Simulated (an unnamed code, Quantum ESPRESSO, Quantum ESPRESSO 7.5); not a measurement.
# Band edges of Zr2CO2 MXene, 1 layer under strain

Aim: band edges, gap and stiffness of Zr2CO2 MXene, 1 layer under biaxial strain.

Main program and level: Quantum ESPRESSO 7.5; plane-wave DFT, PBE, GBRV ultrasoft pseudopotentials (geometry by the unnamed code with PAW datasets; geometry under PBE).

## 1. The structure

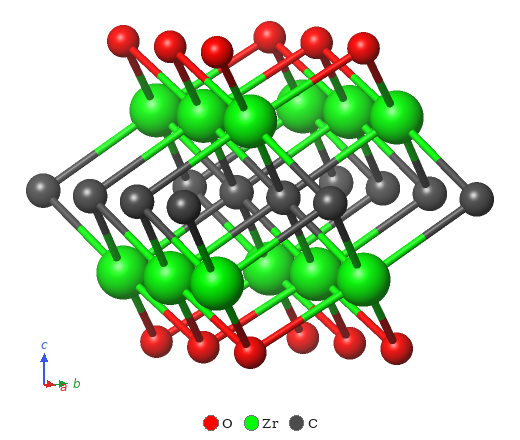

The starting structure, seen from the side, with the c axis up (oxygen red, zirconium green, carbon dark grey). 3×2×1 cells are drawn. Some periodic images of atoms are drawn too.

The cell holds 5 atoms: 2 O, 2 Zr and 1 C. Cell: a = 3.289 Å, b = 3.289 Å, c = 19.953 Å, α = 90.0°, β = 90.0°, γ = 120.0°. It derives from Zr2CO2. Vacuum lies along c.

Structure file:

```cif
data_structure
_symmetry_space_group_name_H-M 'P 1'
_symmetry_Int_Tables_number 1
_cell_length_a 3.2890
_cell_length_b 3.2890
_cell_length_c 19.9529
_cell_angle_alpha 90.000
_cell_angle_beta 90.000
_cell_angle_gamma 120.000
_cell_volume 186.92
loop_
_atom_site_label
_atom_site_type_symbol
_atom_site_fract_x
_atom_site_fract_y
_atom_site_fract_z
_atom_site_occupancy
O1 O 0.33333 0.66667 0.37588 1
Zr2 Zr 0.66667 0.33333 0.43496 1
C3 C 0.00000 0.00000 0.50000 1
Zr4 Zr 0.33333 0.66667 0.56504 1
O5 O 0.66667 0.33333 0.62412 1
```

## 2. Relaxation with the unnamed code

The geometry comes first, from a plane-wave PAW code, so that the later runs on this slab share one structure.

input.yaml reads:

```yaml
crystal:
  lattice:
    - [3.289, 0.0, 0.0]
    - [-1.6445, 2.848357553, 0.0]
    - [0.0, 0.0, 19.9529467956]
  atoms:
    - { symbol: O, position: [0.3333333333, 0.6666666667, 0.3758843281] }
    - { symbol: Zr, position: [0.6666666667, 0.3333333333, 0.4349593929] }
    - { symbol: C, position: [0.0, 0.0, 0.5] }
    - { symbol: Zr, position: [0.3333333333, 0.6666666667, 0.5650406071] }
    - { symbol: O, position: [0.6666666667, 0.3333333333, 0.6241156719] }
kpoints:
  mp_grid: { grid: [12, 12, 1] }
hamiltonian:
  xc: pbe
scf:
  occupations: { method: fermi_dirac, width: 0.05 }
  convergence: { dr2_threshold: 1.0e-08 }
efield:
  axis: 3
  dipole_correction: true
  ramp_position: 0.97
  ramp_width: 0.04
relax:
  f_tol: 0.01
  cell: { fix: [c, alpha, beta] }
output:
  write_potential: true
  write_density: true
  volumetric_format: npy
```

The run is started by

```sh
dft run input.yaml --threads 2 --pin off --max-ram 4096MiB --backend cpu --events-out ev --progress --plain --runs-dir out
```

Numbers of over 12 decimals in the logs are rounded to 6 here.

What it wrote:

```text
Warning: relax.cell: scf.convergence.dr2_threshold = 1e-8 eV is looser than the 5e-10 eV advised for a relaxation that steers and ends on the stress (1e-10 eV for each atom of the cell: 5). What an SCF threshold leaves in a stress goes as its square root, and in the free energy as the threshold itself, and one threshold admits the most on a small cell: [figures from the program's tests cut] Set scf.convergence.dr2_threshold to 5e-10 eV or tighter. The threshold is an SCF's pass mark: one that does not reach it within its budget of iterations ends unconverged, or closes short of it on a stop that the run arms, and scf.convergence.dr2_threshold's page says what that costs each kind of run
Engine: dft, x86_64-unknown-linux-gnu
Pseudopotentials: kind: paw
Pseudopotential: O, paw, valence charge 6, recommended cutoff 420 eV (normal), O.paw
Pseudopotential: Zr, paw, valence charge 12, recommended cutoff 420 eV (normal), Zr.paw
Pseudopotential: C, paw, valence charge 4, recommended cutoff 420 eV (normal), C.paw
Functional definition: PBE
  parameter kappa = 0.804
  parameter beta = 0.066725
  exchange = pbe_x(kappa = kappa, mu = beta*pi^2/3)
  correlation = pbe_c(beta = beta)
Crystal: 5 atoms, lattice volume = 186.924 Å³
Basis set: ecut = 420 eV, 3727 PW (Γ), exchange–correlation on 48×48×270 points (8 copies of the dense FFT grid, shifted against one another)
Bands: 25, of which v1, the nominal top of the filled ones, is band 20 counted from 1 (19 counted from 0)
Symmetry: 6 space group operations
k-points: 19 of 144 (time reversal used)
Non-local potential: O, projectors of the file, l = 0: 2, l = 1: 2, l = 2: 1
Non-local potential: Zr, projectors of the file, l = 0: 3, l = 1: 2, l = 2: 2, l = 3: 2
Non-local potential: C, projectors of the file, l = 0: 2, l = 1: 2, l = 2: 1
PAW form: soft (Blöchl's): semilocal exchange-correlation on the pseudo side does not see the compensation charge
PAW one-centre angular grid: O, 110 points (default); XC on 64 Gauss nodes
PAW one-centre angular grid: Zr, 590 points (default); XC on 64 Gauss nodes
PAW one-centre angular grid: C, 110 points (default); XC on 64 Gauss nodes
Initial density: superposition of atomic densities (neutral atoms: chi_scale 0, normalization atom), corrected by the library's trained network
Initial wavefunctions: pseudopotential atomic-orbital guess
Functional: x = pbe(κ = 0.804, μ = 0.219515), c = pbe(β = 0.066725)
SCF iter   1: F=—  HF=-9758.673638 eV  |F-HF|=—  |Δ(HF+E_count)|=         —  Δρ=3.01e-3  dr2=2.23e-2  ethr=1.77e-3  p=0.000 e·Å  D=1.48e-4 V/Å  ΔV_dip=-0.00 eV  dr2_dipole=2.95e-7  V_vac-E_F(+/−)=7.08/7.09 eV  ⟨swp⟩=7.7  Hψ=2457  notcnv=0
efield: sawtooth ramp at fractional position 0.9700 (set: `efield.ramp_position`, or a place that a band, a saddle search or an elastic batch's reference lends), width 0.0400; the density the first Hamiltonian is built on has a dipole p = 0.000 e·Å; the dipole correction subtracts the counter field D = 1.48e-4 V/Å, which shifts the + side's vacuum level by -0.00 eV against the − side's; the planar-averaged density in the ramp window peaks in size at 1.0e-5 e/Å³
preconditioner: auto → none  [insulator: Δε(μ)=0.760 eV  Ē_g=15.934 eV  σ=0.050 eV  W_gap=1.00  n_scr=12 (ndim 8)  ℏωp=16.3 eV  f_vac=0.624  D(μ)=0.00/eV (n_scr^D=0)  ε∞_Penn≈2.0]
SCF iter   2: F=—  HF=-9758.672255 eV  |F-HF|=—  |Δ(HF+E_count)|=   1.38e-3  Δρ=3.04e-3  dr2=2.65e-2  ethr=5.57e-5  p=-0.000 e·Å  D=-2.29e-4 V/Å  ΔV_dip=0.00 eV  dr2_dipole=7.41e-6  V_vac-E_F(+/−)=7.28/7.28 eV  ⟨swp⟩=2.7  Hψ=1067  notcnv=0  defer=10
SCF iter   3: F=—  HF=-9758.670584 eV  |F-HF|=—  |Δ(HF+E_count)|=   1.67e-3  Δρ=2.17e-3  dr2=1.58e-2  ethr=5.57e-5  p=0.001 e·Å  D=8.03e-4 V/Å  ΔV_dip=-0.02 eV  dr2_dipole=5.43e-5  V_vac-E_F(+/−)=7.21/7.23 eV  ⟨swp⟩=2.0  Hψ=775  notcnv=0  defer=10
SCF iter   4: F=—  HF=-9758.668966 eV  |F-HF|=—  |Δ(HF+E_count)|=   1.62e-3  Δρ=7.27e-4  dr2=1.27e-3  ethr=3.94e-5  p=-0.001 e·Å  D=-1.02e-3 V/Å  ΔV_dip=0.02 eV  dr2_dipole=1.05e-4  V_vac-E_F(+/−)=7.29/7.27 eV  ⟨swp⟩=2.0  Hψ=585  notcnv=0  defer=10
SCF iter   5: F=—  HF=-9758.669519 eV  |F-HF|=—  |Δ(HF+E_count)|=   5.53e-4  Δρ=7.22e-4  dr2=4.54e-3  ethr=3.16e-6  p=0.004 e·Å  D=3.95e-3 V/Å  ΔV_dip=-0.08 eV  dr2_dipole=1.43e-3  V_vac-E_F(+/−)=7.26/7.34 eV  ⟨swp⟩=2.8  Hψ=754  notcnv=0  defer=10
SCF iter   6: F=—  HF=-9758.669264 eV  |F-HF|=—  |Δ(HF+E_count)|=   2.56e-4  Δρ=1.73e-4  dr2=1.25e-4  ethr=3.16e-6  p=0.001 e·Å  D=5.15e-4 V/Å  ΔV_dip=-0.01 eV  dr2_dipole=2.51e-5  V_vac-E_F(+/−)=7.31/7.32 eV  ⟨swp⟩=2.1  Hψ=593  notcnv=0  defer=10
SCF iter   7: F=—  HF=-9758.669414 eV  |F-HF|=—  |Δ(HF+E_count)|=   1.50e-4  Δρ=5.85e-5  dr2=7.78e-6  ethr=3.11e-7  p=0.000 e·Å  D=1.19e-4 V/Å  ΔV_dip=-0.00 eV  dr2_dipole=1.24e-6  V_vac-E_F(+/−)=7.32/7.33 eV  ⟨swp⟩=2.1  Hψ=640  notcnv=0  defer=10
SCF iter   8: F=—  HF=-9758.669371 eV  |F-HF|=—  |Δ(HF+E_count)|=   4.25e-5  Δρ=1.55e-5  dr2=5.43e-7  ethr=1.95e-8  p=0.000 e·Å  D=3.99e-6 V/Å  ΔV_dip=-0.00 eV  dr2_dipole=4.75e-10  V_vac-E_F(+/−)=7.33/7.33 eV  ⟨swp⟩=2.9  Hψ=932  notcnv=0  defer=10
SCF iter   9: F=—  HF=-9758.669372 eV  |F-HF|=—  |Δ(HF+E_count)|=   6.43e-7  Δρ=1.04e-5  dr2=3.58e-7  ethr=1.36e-9  p=-0.000 e·Å  D=-8.03e-6 V/Å  ΔV_dip=0.00 eV  dr2_dipole=3.09e-9  V_vac-E_F(+/−)=7.33/7.33 eV  ⟨swp⟩=2.5  Hψ=796  notcnv=0  defer=10
SCF iter  10: F=-9758.669372 eV  HF=-9758.669372 eV  |F-HF|=3.96e-9  |Δ(HF+E_count)|=   5.34e-8  Δρ=2.04e-6  dr2=3.80e-9  ethr=2.50e-11  p=-0.000 e·Å  D=-6.65e-7 V/Å  ΔV_dip=0.00 eV  dr2_dipole=2.70e-11  V_vac-E_F(+/−)=7.33/7.33 eV  ⟨swp⟩=9.5  Hψ=3846  notcnv=0
SCF 1 converged in 10 iterations: F = -9758.669372 eV  dr2 = 3.80e-9
  greatest PAW one-centre occupation: 0.995 electrons in one spin orbital (limit 2), on the Zr atom at site 1 (counted from 0), in its partial waves of l = 0
relax step   1: F+E_penalty+E_count = -9758.66937172 eV  Δ(F+E_penalty+E_count) = +0.000e0 eV  max|allowed force component| = 4.986e0 eV/Å  Δτ_max = 0.0000 Å  P = -1.206 GPa  Ω = 186.924 Å³  fix = [c, alpha, beta]  reactions: c -1.384 GPa  (10 SCF iters, accepted)
Crystal: 5 atoms, lattice volume = 188.106 Å³
Initial density: handed on by an earlier stage of this run
Initial wavefunctions: those handed on with the density
iter 1 solved again at ethr=1.83e-3 eV; its pass at ethr=3.10e-3 eV (dr2=7.33e-1 eV) is discarded
[...]
relax step   3: F+E_penalty+E_count = -9759.49179425 eV  Δ(F+E_penalty+E_count) = -2.093e-2 eV  max|allowed force component| = 5.091e-1 eV/Å  Δτ_max = 0.1805 Å  P = -0.955 GPa  Ω = 197.382 Å³  energy of the carried Pulay correction = -9.867e-3 eV  fix = [c, alpha, beta]  reactions: c +2.360 GPa  (11 SCF iters, accepted)
[...]
relax step   4: F+E_penalty+E_count = -9759.64127462 eV  Δ(F+E_penalty+E_count) = -1.495e-1 eV  max|allowed force component| = 3.029e-1 eV/Å  Δτ_max = 0.1275 Å  P = +0.376 GPa  Ω = 187.731 Å³  energy of the carried Pulay correction = -7.807e-4 eV  fix = [c, alpha, beta]  reactions: c +0.207 GPa  (13 SCF iters, accepted)
[...]
relax step   5: F+E_penalty+E_count = -9759.64508516 eV  Δ(F+E_penalty+E_count) = -3.811e-3 eV  max|allowed force component| = 2.111e-2 eV/Å  Δτ_max = 0.0094 Å  P = +0.014 GPa  Ω = 188.945 Å³  energy of the carried Pulay correction = -1.949e-3 eV  fix = [c, alpha, beta]  reactions: c +0.004 GPa  (10 SCF iters, accepted)
[...]
relax step   6: F+E_penalty+E_count = -9759.64514199 eV  Δ(F+E_penalty+E_count) = -5.683e-5 eV  max|allowed force component| = 2.980e-3 eV/Å  Δτ_max = 0.0012 Å  P = +0.003 GPa  Ω = 188.915 Å³  energy of the carried Pulay correction = -1.921e-3 eV  fix = [c, alpha, beta]  reactions: c -0.013 GPa  (7 SCF iters, accepted)
Initial wavefunctions: pseudopotential atomic-orbital guess (no wavefunctions were taken with the density)
iter 1 solved again at ethr=3.56e-7 eV; its pass at ethr=3.10e-3 eV (dr2=1.42e-4 eV) is discarded
SCF iter   1: F=—  HF=-9759.646992 eV  |F-HF|=—  |Δ(HF+E_count)|=         —  Δρ=6.45e-5  dr2=6.97e-7  ethr=3.56e-7  p=0.000 e·Å  D=2.73e-6 V/Å  ΔV_dip=-0.00 eV  dr2_dipole=4.18e-10  V_vac-E_F(+/−)=4.88/4.88 eV  ⟨swp⟩=3.9  Hψ=3795  notcnv=0
efield: sawtooth ramp at fractional position 0.9700 (set: `efield.ramp_position`, or a place that a band, a saddle search or an elastic batch's reference lends), width 0.0400; the density the first Hamiltonian is built on has a dipole p = 0.000 e·Å; the dipole correction subtracts the counter field D = 2.73e-6 V/Å, which shifts the + side's vacuum level by -0.00 eV against the − side's; the planar-averaged density in the ramp window peaks in size at 1.2e-6 e/Å³
SCF iter   2: F=—  HF=-9759.647137 eV  |F-HF|=—  |Δ(HF+E_count)|=   1.45e-4  Δρ=3.19e-5  dr2=3.64e-7  ethr=1.74e-9  p=-0.000 e·Å  D=-1.14e-5 V/Å  ΔV_dip=0.00 eV  dr2_dipole=7.16e-9  V_vac-E_F(+/−)=4.88/4.88 eV  ⟨swp⟩=3.1  Hψ=908  notcnv=0
SCF iter   3: F=—  HF=-9759.647216 eV  |F-HF|=—  |Δ(HF+E_count)|=   7.90e-5  Δρ=1.96e-5  dr2=8.78e-7  ethr=9.09e-10  p=0.000 e·Å  D=5.22e-5 V/Å  ΔV_dip=-0.00 eV  dr2_dipole=1.64e-7  V_vac-E_F(+/−)=4.88/4.88 eV  ⟨swp⟩=2.5  Hψ=772  notcnv=0  recentre
SCF iter   4: F=—  HF=-9759.647241 eV  |F-HF|=—  |Δ(HF+E_count)|=   2.47e-5  Δρ=1.05e-5  dr2=1.18e-6  ethr=9.09e-10  p=-0.000 e·Å  D=-7.58e-5 V/Å  ΔV_dip=0.00 eV  dr2_dipole=3.37e-7  V_vac-E_F(+/−)=4.88/4.88 eV  ⟨swp⟩=2.3  Hψ=748  notcnv=0
SCF iter   5: F=—  HF=-9759.647250 eV  |F-HF|=—  |Δ(HF+E_count)|=   8.41e-6  Δρ=2.87e-6  dr2=1.04e-8  ethr=9.09e-10  p=0.000 e·Å  D=2.91e-6 V/Å  ΔV_dip=-0.00 eV  dr2_dipole=1.09e-9  V_vac-E_F(+/−)=4.88/4.88 eV  ⟨swp⟩=2.2  Hψ=623  notcnv=0
SCF iter   6: F=-9759.647251 eV  HF=-9759.647251 eV  |F-HF|=7.77e-7  |Δ(HF+E_count)|=   1.00e-6  Δρ=1.38e-6  dr2=1.21e-9  ethr=2.50e-11  p=-0.000 e·Å  D=-1.48e-6 V/Å  ΔV_dip=0.00 eV  dr2_dipole=4.90e-11  V_vac-E_F(+/−)=4.88/4.88 eV  ⟨swp⟩=11.8  Hψ=3579  notcnv=0
SCF 7 converged in 6 iterations: F = -9759.647251 eV  dr2 = 1.21e-9
relax step   7: F+E_penalty+E_count = -9759.64725131 eV  Δ(F+E_penalty+E_count) = -2.109e-3 eV  max|allowed force component| = 2.801e-3 eV/Å  Δτ_max = 0.0000 Å  P = +0.026 GPa  Ω = 188.915 Å³  fix = [c, alpha, beta]  reactions: c +0.008 GPa  stress off target by 3.49e-2 GPa on what of the cell is left free  SCF on the basis re-selected at this cell (its energy is not comparable with the rows above)  (6 SCF iters)
basis re-selected at this cell: Δ(F+E_penalty+E_count) = -2.109e-3 eV, ΔP = +0.023 GPa vs the last step (what re-selecting the basis moved, of the pressure what is left beyond the Pulay correction that the steps carried, after the strain that the cell walked since its last selection, with what the two solves' SCF thresholds leave and, on support functions, any second-order correction that the steps lacked; it is no m [...]
WARN: The input density's exchange-correlation potential varies sharply where the density is thin. Do not read a vacuum level from v_tot or v_xc, or from such a field of the output density. On a cell that repeats whose density bears no net charge and no dipole along the vacuum's axis use v_es (v_loc + v_h of the components); under efield.dipole_correction with no amplitude use v_es + v_field, which holds any external [...]
SCF converged after 6 iterations
Free energy (F): -9759.647251 eV
Harris-Foulkes:  -9759.647251 eV  (|F-HF|=7.77e-7)
Internal energy: -9759.647248 eV  (E = F + TS)
E sigma→0 (E₀):  -9759.647250 eV
Entropy (-TS):   -0.000003 eV (-0.001 meV/atom)
Fermi energy:    1.198694 eV
Dipole field:    D = 0.000008 V/Å  (p = 0.000009 e·Å, saw-weighted, corrected)
Work function:   Φ+ = 4.8782 eV   Φ− = 4.8784 eV
Levels:          The Fermi level and band energies are counted from a zero that moves with the ramp; work functions are not
--- Per-component energies (eV) ---
  E_band       = -640.101753
  E_kinetic    = 1107.423870
  E_local      = -26799.336418  (includes V_loc(G=0)·N_el)
  E_nonlocal   = 275.482307
  E_hartree    = 12822.510051
  E_xc         = -522.154529
  E_vxc        = -633.784476  (∫ρ·V_xc dr)
  E_paw        = -6320.446370  (= ΣΔE_a)
  E_vpaw       = -234.915205  (= ΣTr[D̂ρ^β])
  E_aug_tail   = 0.004950  (compensation charges beyond the density's cutoff)
  E_efield     = 0.000000  (sawtooth field / dipole correction)
  E_vefield    = -0.000066  (∫n·V_field dr)
  E_ewald      = 9676.868892
  E_smearing   = -0.000003  (= −TS)
  E_closure    = 0.000000  (closes the sum)
  Σ components = -9759.647251   (vs F -9759.647251, Δ=0.00e0)
--- Forces (eV/Å), atoms counted from 1 ---
  atom   1  O      0.00000000     0.00000000    -0.00280299
  atom   2  Zr     0.00000000     0.00000000     0.00102830
  atom   3  C      0.00000000    -0.00000000    -0.00001782
  atom   4  Zr     0.00000000    -0.00000000    -0.00100555
  atom   5  O      0.00000000    -0.00000000     0.00279039
  max |Σ_I F_I| component: 7.68e-6 eV/Å
--- Stress (GPa, compression-positive) ---
        0.034882       0.000000       0.000000
        0.000000       0.034882      -0.000000
       -0.000000      -0.000000       0.008035
  P = ⅓ Tr σ = 0.0259 GPa (0.259 kbar)
--- Band table (eV; the first three rows and the last of 19) ---
  k-point 0: bands = [... 16 lower, -3.3959, -0.4378, 0.7418, 0.7418, 2.5755, 2.5755, 3.0062, 3.9781, ... 1 higher]
  k-point 1: bands = [... 16 lower, -3.2893, -0.3147, 0.2036, 0.4845, 2.5737, 2.8959, 3.1014, 4.0146, ... 1 higher]
  k-point 2: bands = [... 16 lower, -3.0627, -0.7809, -0.1541, 0.0541, 2.2644, 3.4226, 3.5337, 4.2568, ... 1 higher]
  k-point 18: bands = [... 16 lower, -2.8989, -1.5252, -1.4895, -1.4895, 2.8697, 3.7817, 3.7817, 4.5908, ... 1 higher]
--- Relaxed structure (6 steps of the walk, 6 accepted, 1 SCFs on fresh bases) ---
  F+E_penalty+E_count = -9759.64725131 eV   max|allowed force component| = 2.801e-3 eV/Å   (the final SCF, on the basis selected at the relaxed cell)
  cell:  # Å, volume = 188.9149 Å³
    - [3.306468, 6.464279141029766e-19, 0]
    - [-1.653234, 2.863485, 0]
    - [0, 0, 19.9529467956]
  atoms:
    - { symbol: O, position: [0.333333, 0.666667, 0.383867] }
    - { symbol: Zr, position: [0.666667, 0.333333, 0.429928] }
    - { symbol: C, position: [0, 0, 0.500000] }
    - { symbol: Zr, position: [0.333333, 0.666667, 0.570072] }
    - { symbol: O, position: [0.666667, 0.333333, 0.616133] }
```

The job ended after 15 s (2 threads of AMD EPYC 9R45, shared host; peak memory 0.51 GiB; 28 s of CPU time).

The steps of the relaxation:

```csv
step,energy less that of the first step (eV),largest force component (eV/Å),pressure (GPa),volume (Å³)
1,0.0000,4.9864,-1.21,186.92
2,-0.8015,2.0294,-0.92,188.11
3,-0.8224,0.5091,-0.96,197.38
4,-0.9719,0.3029,0.38,187.73
5,-0.9757,0.0211,0.01,188.94
6,-0.9758,0.0030,0.00,188.91
7*,-0.9779,0.0028,0.03,188.91
```

Relaxation steps marked * repeat the geometry before them on a plane-wave basis chosen anew for their cell, so energy and pressure can jump there.

Forces are held to the 6 operations that the run works with; a distortion that breaks them can't arise in this run.

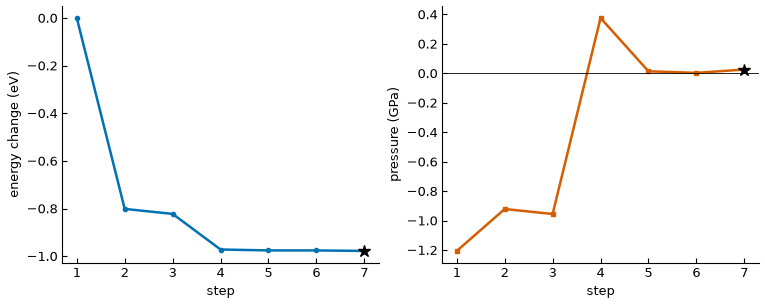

Energy and pressure along the relaxation. Stars mark steps on a basis chosen anew.

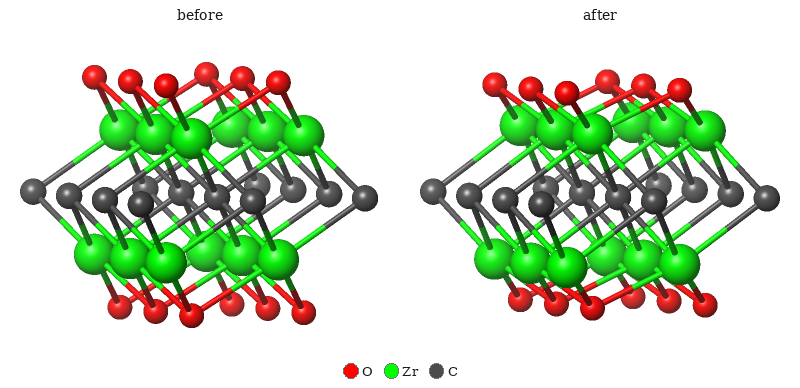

The structure before and after the relaxation, drawn at the same scale.

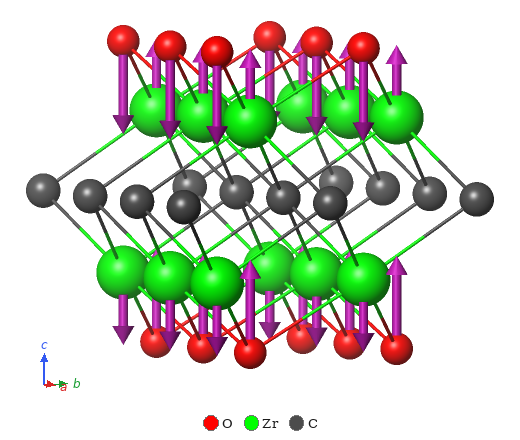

Displacements in the relaxation, exaggerated, measured against the changing cell; the longest in the cell stands for 0.16 Å. 3×2×1 cells are drawn. Some periodic images of atoms are drawn too.

```csv
cell as run,before,after,change
a (Å),3.289,3.306,+0.5 %
b (Å),3.289,3.306,+0.5 %
```

The atoms that moved most (Å, along periodic axes as changes of fractional coordinates times the final cell, across vacuum about the mean position):

```csv
atom,dx,dy,dz,length
O1,0.000,0.000,0.159,0.159
O5,0.000,0.000,-0.159,0.159
Zr2,0.000,0.000,-0.100,0.100
Zr4,0.000,0.000,0.100,0.100
```

The relaxed structure:

```cif
data_structure
_symmetry_space_group_name_H-M 'P 1'
_symmetry_Int_Tables_number 1
_cell_length_a 3.3065
_cell_length_b 3.3065
_cell_length_c 19.9529
_cell_angle_alpha 90.000
_cell_angle_beta 90.000
_cell_angle_gamma 120.000
_cell_volume 188.91
loop_
_atom_site_label
_atom_site_type_symbol
_atom_site_fract_x
_atom_site_fract_y
_atom_site_fract_z
_atom_site_occupancy
O1 O 0.33333 0.66667 0.38387 1
Zr2 Zr 0.66667 0.33333 0.42993 1
C3 C 0.00000 0.00000 0.50000 1
Zr4 Zr 0.33333 0.66667 0.57007 1
O5 O 0.66667 0.33333 0.61613 1
```

Numbers from this step:

- free energy: -9759.6473 eV
- Fermi energy: 1.199 eV
- gap by band count: 0.9644 eV
- symmetry operations: 6
- dipole along the normal: 8.57e-6 e·Å
- vacuum level at the upper face over a Fermi level inside the gap: 4.878 eV
- vacuum level at the lower face over a Fermi level inside the gap: 4.878 eV

(Part 1 of 2 ends here.)

[Logs are printed without paths, hosts, clocks, repeated set-up lines and the standing remarks that a program may print on its own settings, such as how far it seeks lower states.]

[Hosts, paths, dates, database ids (printed as entryN), source tags and the programs' standing remarks are cut or masked in the printed files.]

[Maps of the electrostatic potential energy from the unnamed code leave out the sawtooth potential of an applied field or a dipole correction, so their vacuum need not be flat; planar profiles and work functions include it.]
